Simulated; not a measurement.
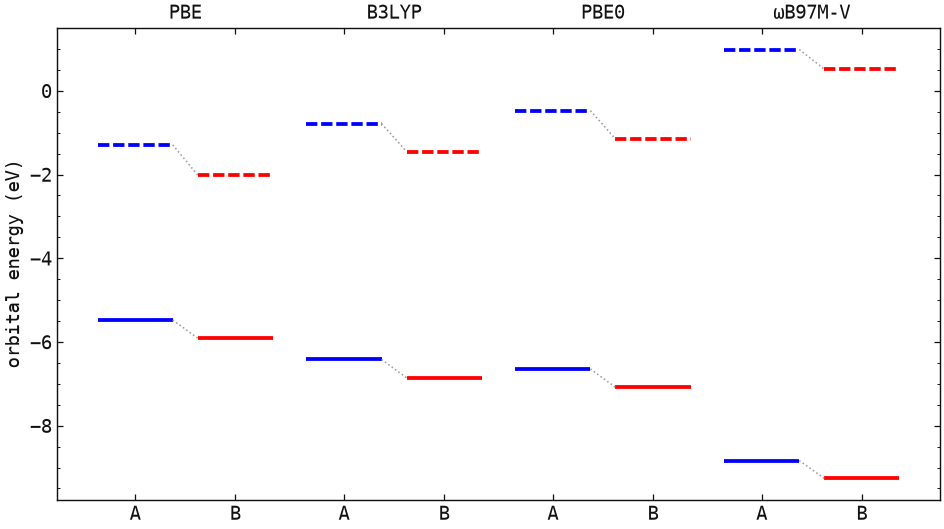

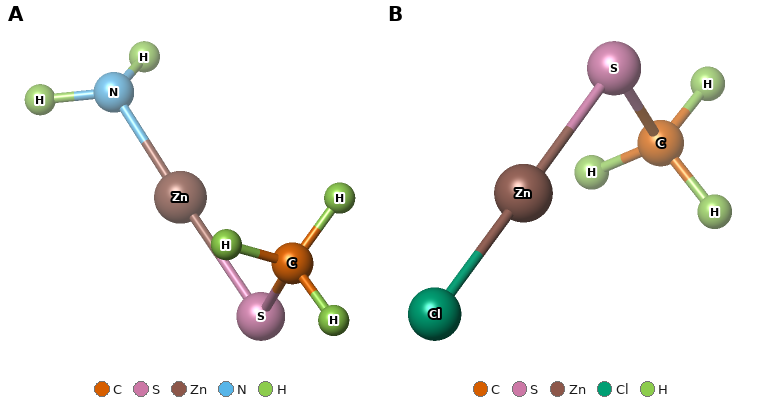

One change: A, CH₅NSZn (SMILES C[S][Zn][NH2]), becomes B, CH₃ClSZn (SMILES C[S][Zn][Cl]). NH₂ on Zn is replaced by Cl. HOMO (solid) and LUMO (dashed) computed in def2-TZVPP at PBE0-D4/def2-TZVP geometries, both minima by their frequencies, gas phase. Empty levels above zero depend strongly on the basis.

What does the change do to HOMO and LUMO?

Answer. PBE: the HOMO falls by 0.43 eV, the LUMO falls by 0.73 eV, and the separation goes from 4.19 to 3.89 eV. B3LYP: the HOMO falls by 0.44 eV, the LUMO falls by 0.67 eV, and the separation goes from 5.64 to 5.40 eV. PBE0: the HOMO falls by 0.44 eV, the LUMO falls by 0.68 eV, and the separation goes from 6.17 to 5.94 eV. ωB97M-V: the HOMO falls by 0.43 eV, the LUMO falls by 0.47 eV, and the separation goes from 9.82 to 9.78 eV.

Do the functionals agree on the effect?

Answer. They agree on the direction for both levels; the HOMO shift lies between −0.44 and −0.43 eV and the LUMO shift between −0.73 and −0.47 eV, while the separations themselves differ by up to 5.9 eV between functionals.

Note: one conformer of each flexible molecule.
